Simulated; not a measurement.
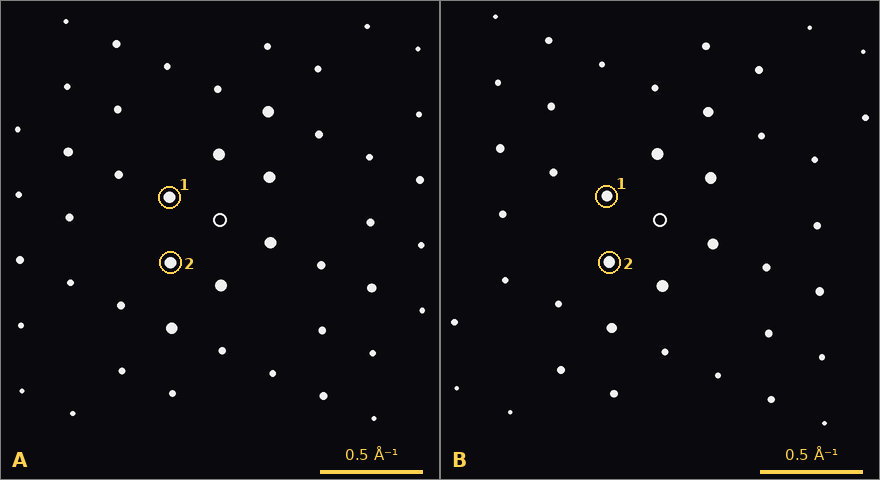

Kinematic electron diffraction patterns (200 kV, B = 0.5 Å², same scale) along [111] of the run's own cell, for the start and the end of one relaxation of LaC with DFT PBE, scalar-relativistic, plane waves, PAW. k mesh 10×10×6. The start is a generated model structure, and the relaxation ends in the nearest stationary point of its symmetry, not necessarily the ground state. Spot 1 is -1 1 0 and spot 2 is -1 0 1 in both.

Start structure:

```
CELL_PARAMETERS angstrom
4.03622 0.00000 0.00000
-2.01811 3.49547 0.00000
0.00000 0.00000 6.61039
ATOMIC_POSITIONS crystal
La 0.66667 0.33333 0.00000
La 0.33333 0.66667 0.50000
C 0.66667 0.33333 0.62520
C 0.33333 0.66667 0.12520
```

Which pattern belongs to the start structure, and which to the relaxed one?

Answer. B is the start: its cell gives d(1) = 3.495 Å, d(2) = 3.090 Å and an angle of 63.8°. A is the relaxed structure, with d(1) = 3.677 Å (+5.2 %), d(2) = 3.117 Å (+0.9 %) and 64.9°.

Summarise the relaxation behind the change.

Answer. The volume changed by -1.6 % to 22.94 Å³ an atom; with the mean shift removed, the atoms moved by up to 0.37 Å relative to the cell; the space group went from P6_3mc (No. 186) to P6_3/mmc (No. 194); the free energy fell by 110 meV an atom. Relaxed cell: a = 4.246 Å, b = 4.246 Å, c = 5.876 Å, α = 90.00°, β = 90.00°, γ = 120.00°.

Timing: the PBE cell relaxation behind this (4 atoms in its input) needed 1.8 min on 2 threads of Arm Neoverse V2, with a peak memory of 0.39 GiB. The command was `dft run input.yaml --threads 2 --pin off --max-ram 2662MiB --backend cpu --events-out ev --progress --plain --runs-dir out`. The host was shared, so the time is rough. The program was a development build.
